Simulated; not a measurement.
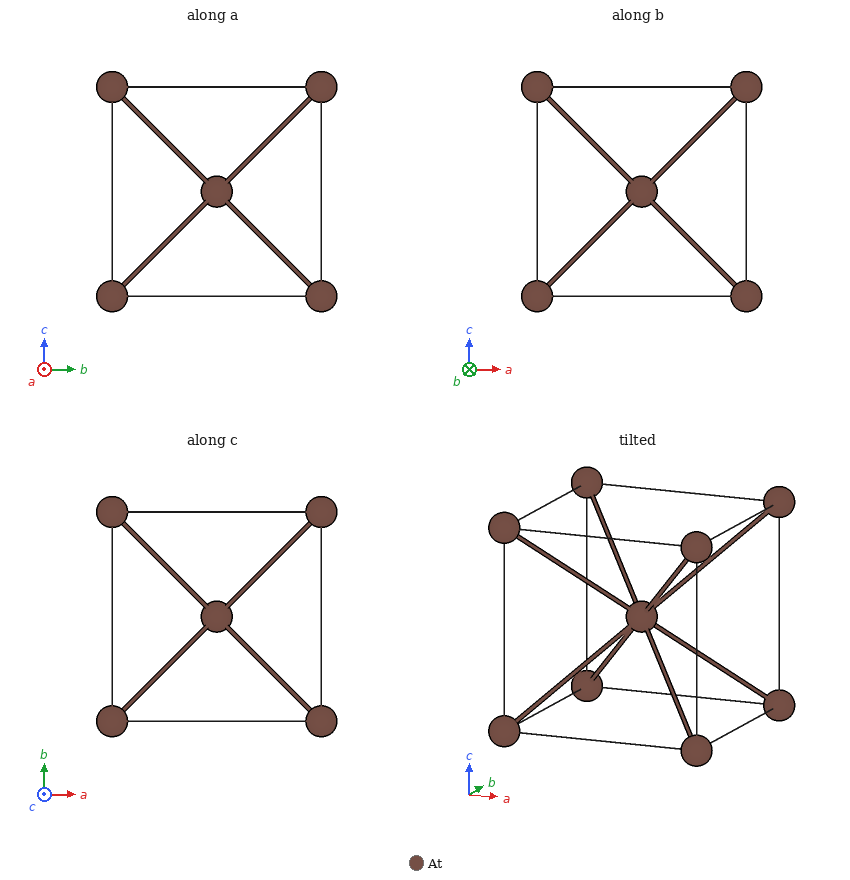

Structure drawing (ball-and-stick), viewed along the a axis, along the b axis, along the c axis and slightly off an axis. The edges of the conventional unit cell are marked.

Lattice parameters: a = 4.3940 Å, b = 4.3940 Å, c = 4.3940 Å, α = 90.000°, β = 90.000°, γ = 90.000°.

Give the structure in the form of a CIF with its space group and independent sites.

Answer.
```cif
data_structure
_symmetry_space_group_name_H-M 'I m -3 m'
_symmetry_Int_Tables_number 229
_cell_length_a 4.3940
_cell_length_b 4.3940
_cell_length_c 4.3940
_cell_angle_alpha 90.000
_cell_angle_beta 90.000
_cell_angle_gamma 90.000
_cell_volume 84.84
loop_
_atom_site_label
_atom_site_type_symbol
_atom_site_symmetry_multiplicity
_atom_site_Wyckoff_symbol
_atom_site_fract_x
_atom_site_fract_y
_atom_site_fract_z
_atom_site_occupancy
At1 At 2 a 0.0000 0.0000 0.0000 1
```

Its origin is a structure type filled with this element by a generator (whether the element takes this form wasn't checked). Earlier steps of the study may have refined or changed the cell and positions. It was the input of a calculation with the program.

The PBE single point behind this took 0.74 s of wall time on 2 threads of AMD EPYC 7R43 (Zen 3), with a peak memory of 0.36 GiB. Launch command: `dft run input.yaml --threads 2 --pin off --max-ram 3072MiB --backend cpu --events-out ev --progress --plain --runs-dir out`. The host was shared, so the time is rough. The program was a development build.
